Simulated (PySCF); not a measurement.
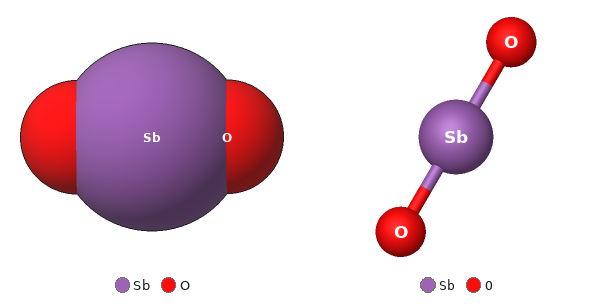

Two views of one molecule.

The species has charge +1 and is a spin singlet. The computed structure is the end point of a PBE0/x2c-TZVP (spin-free X2C) optimisation.

Description:

Formula SbO2(+). As SMILES it reads `[O]=[Sb+]=[O]`. The point group is D∞h. All atoms lie on one line. Coordination: 1 Sb linear.

More results for the same structure follow; atom numbers are the same in all pictures, views and colours differ.

**Vibrations**

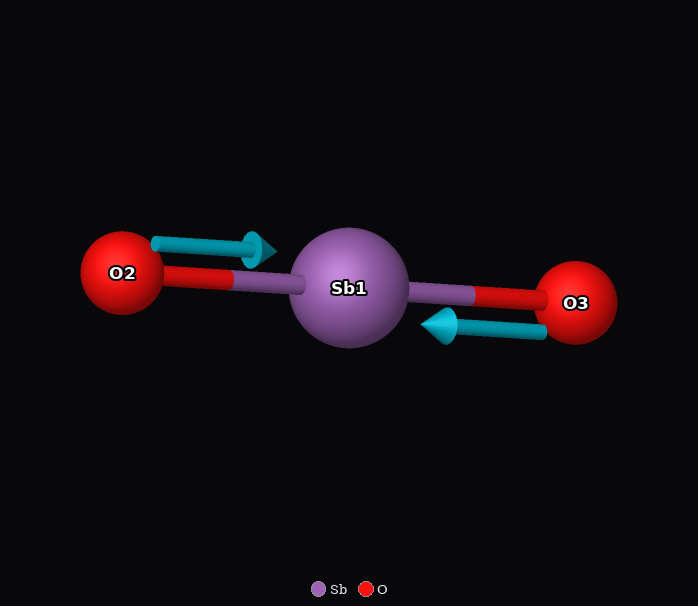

The arrows show one normal mode. Harmonic vibrations computed with RKS-based PBE0, Sb x2c-TZVPall, O x2c-TZVPall; spin-free X2C-1e, Gaussian nucleus; density fitting (PySCF 2.14.0) at a stationary point of the same level.

Question: Describe the motion.

Answer: Mostly in-phase stretching of 2 Sb–O bonds.

Question: Estimate its harmonic wavenumber.

Answer: 866 cm⁻¹, symmetry σg+ in D∞h, infrared intensity 0.0 km/mol; it is mode 3 of 4 counted from the lowest.

**Bond orders**

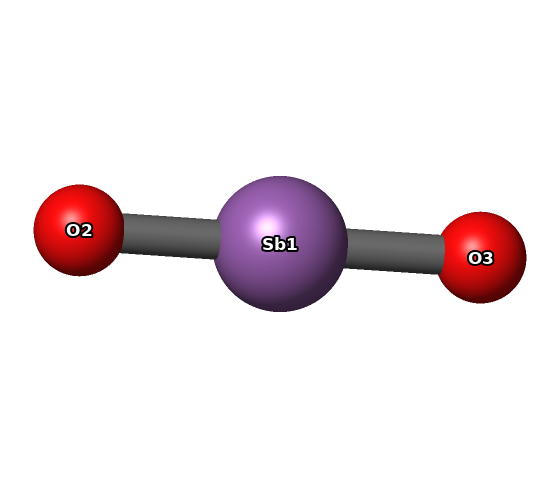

The thickness of each stick grows with its Mayer bond order. Computed with PBE0/x2c-TZVP (spin-free X2C) (PySCF 2.14.0).

List the Mayer bond orders of Sb1–O2 (one bond of each equivalent set).

| bond | Mayer order | length (Å) |
| --- | --- | --- |
| Sb1–O2 | 1.94 | 1.758 |

**Charges**

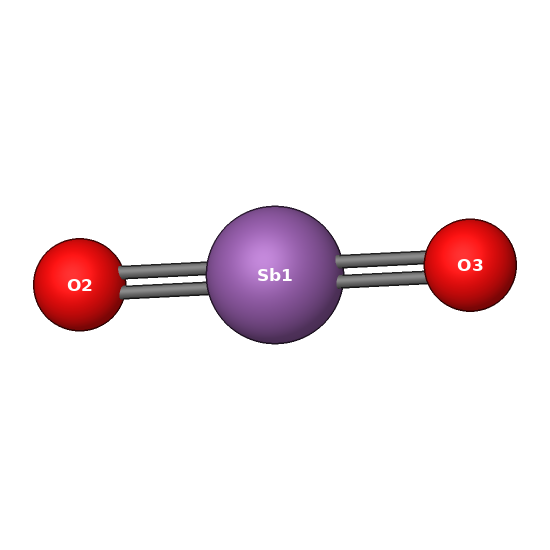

The questions are on Mulliken charges. Level of theory: RKS-based PBE0, Sb x2c-TZVPall, O x2c-TZVPall; spin-free X2C-1e, Gaussian nucleus; density fitting (PySCF 2.14.0).

List the Mulliken charges.

```
atom  value (e)
 Sb1       1.57
  O2      −0.29
  O3      −0.29
```

Mulliken values depend strongly on the basis set and can even reverse the polarity of a bond.

Time and hardware: the PySCF run behind this (3 atoms in its input) took 20 s (wall time) on 4 threads (processor not recorded).
